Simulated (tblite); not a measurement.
# C4H15BOSi: frequency calculation

System: C4H15BOSi.
Method: GFN2-xTB harmonic vibrations, gas phase (tblite 0.8.0).

It belongs to a series of runs on one base structure; here: terminal C group replaced by H.

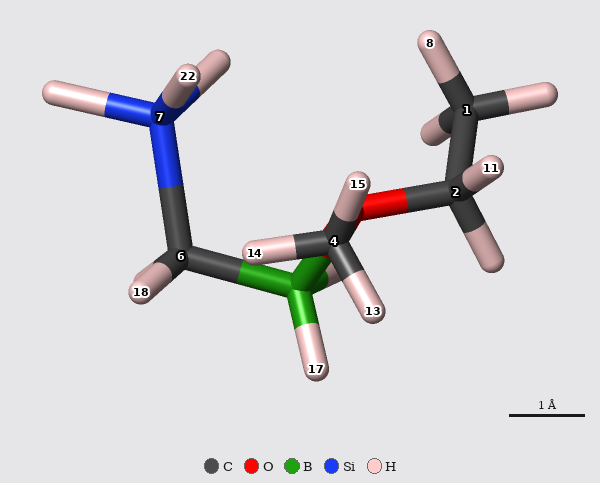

Fig. 1: The structure (stick view, seen at a tilt; atoms are numbered from 1 in the order of the input).

### The input
```
{"job": {"kind": "ir", "xc": "GFN2-xTB", "basis": "xTB"}, "charge": 0, "multiplicity": 1}
C     -1.866656    -1.410797     0.838908
C     -1.821785     0.073414     0.514502
O     -0.465300     0.491325     0.348974
C     -0.253903     1.837683     0.722019
B      0.173198     0.199033    -1.192582
C      1.767484     0.070152    -0.946829
Si     2.224777    -0.879482     0.621603
H     -1.285308    -1.614498     1.734476
H     -2.896028    -1.719076     1.001024
H     -1.447685    -1.984426     0.018822
H     -2.260420     0.642066     1.342779
H     -2.387483     0.289681    -0.399301
H     -0.857088     2.522272     0.117251
H      0.799083     2.052459     0.560464
H     -0.494748     1.971744     1.780733
H     -0.329059    -0.821568    -1.530188
H     -0.180312     1.135390    -1.843576
H      2.264277     1.044915    -0.928808
H      2.206920    -0.453794    -1.797924
H      1.521361    -2.163243     0.719072
H      3.669160    -1.151282     0.663641
H      1.909106    -0.112586     1.841736
```

The first line tells a small driver script what to run in tblite; the rest is the geometry in Å.

Machine: 1 CPU thread, shared host.

Launched with:
```bash
OMP_NUM_THREADS=1 python <driver script> task.json out
```

### The program's output
```
mode    cm-1     km/mol
  1      57.0      0.07
  2      65.1      0.94
  3      98.7      0.71
  4     132.7      0.34
  5     160.7      0.67
  6     190.3      0.84
  7     219.7      0.21
  8     249.3      3.83
  9     276.1      5.47
 10     320.6      4.12
 11     393.2      4.02
 12     436.7     12.23
 13     466.8     18.91
 14     513.4     37.59
 15     552.4     71.37
 16     679.2     23.93
 17     734.3     41.40
 18     803.8    278.71
 19     809.9    219.12
 20     824.8      4.43
 21     831.8    309.17
 22     863.0     95.08
 23     880.6     44.22
 24     916.0      8.39
 25     945.6     17.84
 26    1035.8    155.74
 27    1051.9     12.10
 28    1075.6     38.77
 29    1096.1     14.57
 30    1109.2    116.84
 31    1139.2     17.39
 32    1157.5     27.07
 33    1177.5      5.50
 34    1184.2     19.03
 35    1244.5    107.50
 36    1259.8      0.10
 37    1343.2      3.47
 38    1397.9      7.92
 39    1405.1     13.79
 40    1461.0      3.53
 41    1463.2      4.15
 42    1468.7      4.12
 43    1474.4      7.86
 44    1487.9      8.34
 45    1501.1      0.46
 46    2147.0    438.69
 47    2195.2    443.72
 48    2222.9    247.20
 49    2419.7    272.63
 50    2495.8    196.85
 51    2919.4     25.67
 52    2927.2     93.75
 53    2933.9     36.46
 54    2948.6     32.96
 55    2961.2     32.06
 56    2972.6     53.41
 57    3048.0     14.56
 58    3050.9     28.80
 59    3055.7      4.42
 60    3072.6      8.02
```

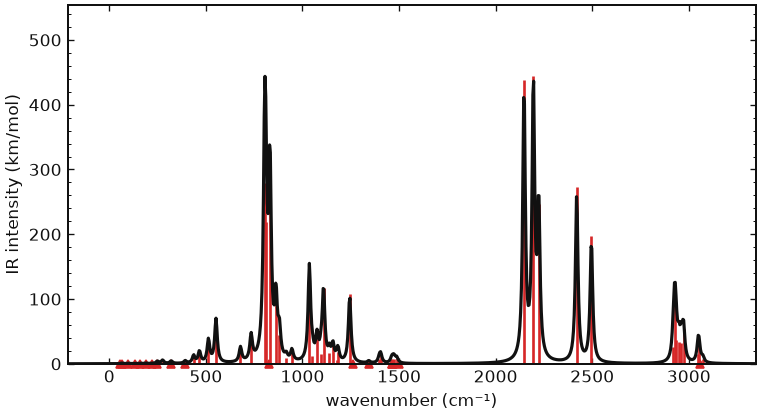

Fig. 2: Harmonic infrared spectrum, unscaled: sticks (degenerate modes added up, dark ones marked on the axis) with a Lorentzian envelope of 16 cm⁻¹ full width, scaled to the tallest stick. 60 modes from 57 to 3073 cm⁻¹, none imaginary. The strongest line is at 2195 cm⁻¹ (444 km/mol).

### Results in brief

```json
{"quantity": "outcome", "value": "converged"}
{"quantity": "total energy", "value": "−631.9579 eV"}
{"quantity": "zero-point energy", "value": "113.4030 kcal/mol"}
{"quantity": "wall time", "value": "1.4 s"}
{"quantity": "peak memory", "value": "0.18 GiB"}
```

Hardware: one thread of Arm Neoverse N1. The machine was shared with other jobs.
